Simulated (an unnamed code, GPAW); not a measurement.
# Ballistic transport through a Rh chain with one Zn atom in line, from relaxation to T(E), part 4 of 4

Wanted: T(E) of a Rh chain with one Zn atom in line at a relaxed geometry in two programs, beside the unrelaxed structure.

GPAW 26.7.0 and the unnamed code; unnamed-code plane waves; relaxation of the junction with the lead ends held (the session's first sound run).

So far, transmission at the Fermi level (one spin): step 3 (plane-wave reference (PBE)) 0.979; step 5 (GPAW, szp: basis = "szp(dzp)", PBE, GPAW) 1.03; step 6 (minimal basis, PBE, GPAW) 1.04; step 7 (revPBE in the dzp basis: xc = "revPBE") 0.999; step 8 (the structure as built: geometry = "as built", PBE, GPAW) 1.40.

### Step 10. The levels side by side (continued)

Transmission, zone mean, sum over the listed spins against energy, zero at the Fermi level:

```tsv
energy (eV)	pw-pbe	dzp	szp	sz	dzp-revPBE	asbuilt
-2.0000	0.706	0.683	0.650	0.625	0.691	0.885
-1.7500	0.662	0.631	0.606	0.583	0.639	0.851
-1.5000	0.512	0.537	0.527	0.514	0.542	0.827
-1.2500	0.648	0.282	0.317	0.298	0.275	0.805
-1.0000	0.522	0.759	0.716	0.891	0.658	0.788
-0.9500	0.583	1.01	1.01	0.765	0.930	0.945
-0.9000	1.02	0.714	0.787	0.714	0.767	0.983
-0.7500	0.637	0.629	0.683	0.676	0.630	1.07
-0.5000	0.674	0.721	0.790	0.805	0.714	1.19
-0.2500	1.29	1.28	1.36	1.37	1.31	1.33
-0.2000	1.19	1.42	1.55	1.58	1.42	1.36
0.0000	0.979	1.00	1.03	1.04	0.999	1.40
0.2500	0.992	0.999	1.03	1.02	0.996	1.35
0.5000	1.02	1.03	1.05	1.04	1.03	1.25
0.7500	1.04	1.05	1.05	1.04	1.05	1.16
1.0000	0.994	0.987	0.976	0.982	0.987	1.04
1.2500	0.965	0.968	0.958	0.967	0.971	0.999
1.5000	0.962	0.961	0.951	0.963	0.962	0.995
1.7500	0.948	0.951	0.941	0.956	0.951	0.983
2.0000	0.935	0.944	0.936	0.951	0.943	0.968
```

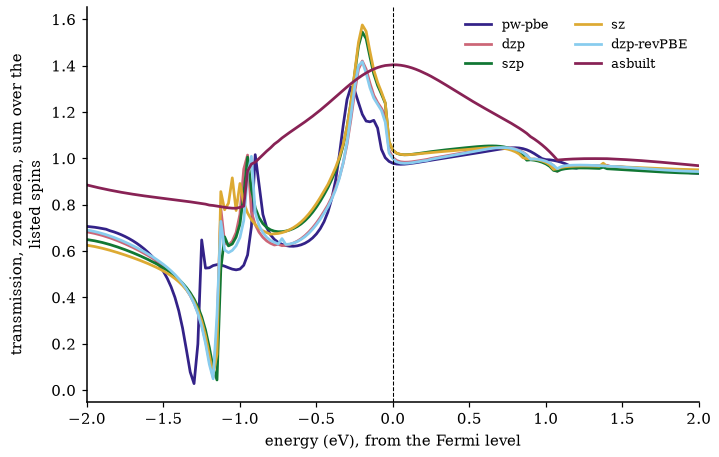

Transmission, zone mean, sum over the listed spins, plotted against energy.

### Step 11. Other settings

One more run, with changed settings.

This step: GPAW LCAO, PAW setups; Landauer transmission from Green's functions with principal layers (ASE), zero bias (GPAW 26.7.0).

The input, run.py:

```python
import json
import numpy as np
from ase import Atoms
from ase.transport.calculators import TransportCalculator
from gpaw import GPAW, FermiDirac
from gpaw.lcao.tools import get_lcao_hamiltonian
from scipy.linalg import eigh

# The junction with lead layers at both ends, along the third cell vector
device = Atoms(
    ['Rh', 'Rh', 'Rh', 'Rh', 'Rh', 'Rh', 'Rh', 'Rh', 'Zn', 'Rh', 'Rh', 'Rh', 'Rh', 'Rh', 'Rh', 'Rh', 'Rh'],
    positions=[
        [4.50000, 4.50000, 1.15000],
        [4.50000, 4.50000, 3.45000],
        [4.50000, 4.50000, 5.75000],
        [4.50000, 4.50000, 8.05000],
        [4.50000, 4.50000, 10.35000],
        [4.50000, 4.50000, 12.65000],
        [4.55925, 4.61517, 14.86905],
        [4.13202, 4.19559, 17.05319],
        [4.50178, 4.58284, 19.66688],
        [4.77478, 4.06125, 22.25246],
        [4.45123, 4.64780, 24.41829],
        [4.50000, 4.50000, 26.63660],
        [4.50000, 4.50000, 28.93660],
        [4.50000, 4.50000, 31.23660],
        [4.50000, 4.50000, 33.53660],
        [4.50000, 4.50000, 35.83660],
        [4.50000, 4.50000, 38.13660]],
    cell=[[9.0, 0.0, 0.0], [0.0, 9.0, 0.0], [0.0, 0.0, 39.2866]],
    pbc=True)

# One principal layer of the lead: the first 2 atoms of the device
lead = Atoms(
    ['Rh', 'Rh'],
    positions=[
        [4.50000, 4.50000, 1.15000],
        [4.50000, 4.50000, 3.45000]],
    cell=[[9.0, 0.0, 0.0], [0.0, 9.0, 0.0], [0.0, 0.0, 4.6]],
    pbc=True)

settings = dict(mode='lcao', basis='dzp', xc='PBE', h=0.2,
                occupations=FermiDirac(0.1), maxiter=75,
                mixer=dict(beta=0.1, nmaxold=8, weight=100.0),
                convergence=dict(density=0.0001))
energies = np.arange(-2, 2 + 1e-9, 0.025)
eta = 0.0001
n1, n2 = 1, 1
# k and -k transmit alike, so half of the mesh across the current serves
mesh = [(i, j) for i in range(n1) for j in range(n2) if (i, j) <= (-i % n1, -j % n2)]
weights = np.array([1 if (i, j) == (-i % n1, -j % n2) else 2 for i, j in mesh]) / (n1 * n2)

# [... helper functions left out ...]
fermi_lead = ground_state(lead, (1, 1, 10), 'lead.txt')
fermi_device = ground_state(device, (1, 1, 2), 'device.txt')
# [... loop over the mesh left out, but for ...]
        # Shift the lead onto the potential of the device's first layer
        shift = ((H[:, 0, 0] - H0[:, 0, 0]) / S0[0, 0]).real.mean()
# [...]
kT = 8.617333e-5 * 300
bias = [0.1, 0.2, 0.5, 1.0, 1.5, 2.0]
# [... integrals and printing left out ...]
```

Run with:

```sh
$ OMP_NUM_THREADS=1 OPENBLAS_NUM_THREADS=1 python run.py
```

What it wrote:

```text
basis functions: device 453, principal layer 54
Fermi level: lead -3.7280 eV, device -3.6361 eV; lead shifted by -0.0022 eV
largest coupling past the next layer 2.91e-01 eV, largest misfit of the first layer 0.049 eV
  E-E_F (eV)   T (one spin)  [channel counts left out]
    -2.000    6.8613e-01
    -1.975    6.8247e-01
    -1.950    6.7791e-01
    -1.925    6.7111e-01
    -1.900    6.7774e-01
    -1.875    6.6592e-01
    -1.850    6.5891e-01
    -1.825    6.5195e-01
    -1.800    6.4477e-01
    -1.775    6.3732e-01
    -1.750    6.2960e-01
    -1.725    6.2165e-01
    -1.700    6.1348e-01
    -1.675    6.0510e-01
    -1.650    5.9650e-01
    -1.625    5.8765e-01
[...]
1.825    2.4991e-01
     1.850    6.2925e-01
     1.875    8.0702e-01
     1.900    8.8934e-01
     1.925    9.3755e-01
     1.950    9.6854e-01
     1.975    9.8904e-01
     2.000    1.0024e+00
conductance at 300 K: 1.018 G0 a cell; thermopower 4.558 uV/K
current from the zero-bias T(E) at 0.1 V: 7.9044 uA
current from the zero-bias T(E) at 0.2 V: 15.823 uA
current from the zero-bias T(E) at 0.5 V: 40.872 uA
current from the zero-bias T(E) at 1.0 V: 72.306 uA
current from the zero-bias T(E) at 1.5 V: 105.66 uA
current from the zero-bias T(E) at 2.0 V: 137.69 uA
```

The run finished. A setting was moved off its sound value on purpose, so it serves as a test and not as the result.

The fault put into the input: a principal layer shorter than the orbitals' reach (n_lead = 2 and period = 4.6).

Side by side:

```tsv
quantity	this run	sound run	difference
conductance (G₀)	1.0180	1.0421	-0.0241
largest coupling past the next principal layer (eV)	0.29094	2.072e-4	0.291
largest misfit of the first principal layer (eV)	0.048657	0.15664	-0.108
shift that aligns the lead (eV)	-0.0022336	-0.0013669	-8.7e-4
basis functions of a principal layer	54	135	-81
transmission at the Fermi level (one spin)	0.99949	1.0031	-0.00358
```

One result that differs is the largest misfit of the first principal layer, 0.0487 eV against 0.157 eV.

### Step 12. Outcome

| Quantity | Value |
| --- | --- |
| conductance | 1.04 G₀ |
| transmission at the Fermi level, mean of the spins | 1.00 |

What this shows: In the dzp basis the junction conducts 1.04 G₀ at 300 K, with T = 1.00 a spin at the Fermi level; the sz basis reaches that conductance within 10 %. Relaxation moved atoms by up to 0.56 Å and took the conductance from 1.40 to 1.04 G₀, as a ratio a larger change than the step from dzp to the minimal basis. Plane waves (PBE) give T = 0.979 there. At the Fermi level the three most open eigenchannels pass 0.94, 0.038 and 0.025. Measured against the first run (pw-pbe), the nearest curve is that of dzp-revPBE (r.m.s. 0.11) and the farthest that of asbuilt (0.28). Wall time: 115 s (pw-pbe), on a shared host; the plane-wave run used 4 threads. The leads kept an estimated spacing and the cell its length, so the junction may be under some tension or compression. The run had no spin polarisation, so a magnetic state, which chains and small molecules with open shells often have, wasn't tested. An evenly spaced straight chain is an idealisation: free chains tend to dimerise, zigzag or, where a band edge lies near the Fermi level, turn magnetic. The currents use the zero-bias T(E) throughout, which holds only while the bias is small against the distance to the nearest feature. Within about eight thermal energies of the Fermi level ln T(E) bends sharply from one computed energy to the next, or the lead's channel count changes, so the thermal averages, above all the thermopower, rest on an interpolation that may be rough.

[Logs are printed without paths, hosts, clocks, repeated set-up lines and the standing remarks that a program may print on its own settings, such as how far it seeks lower states.]

[Hosts, paths, dates, database ids (printed as entryN), source tags and the programs' standing remarks are cut or masked in the printed files.]
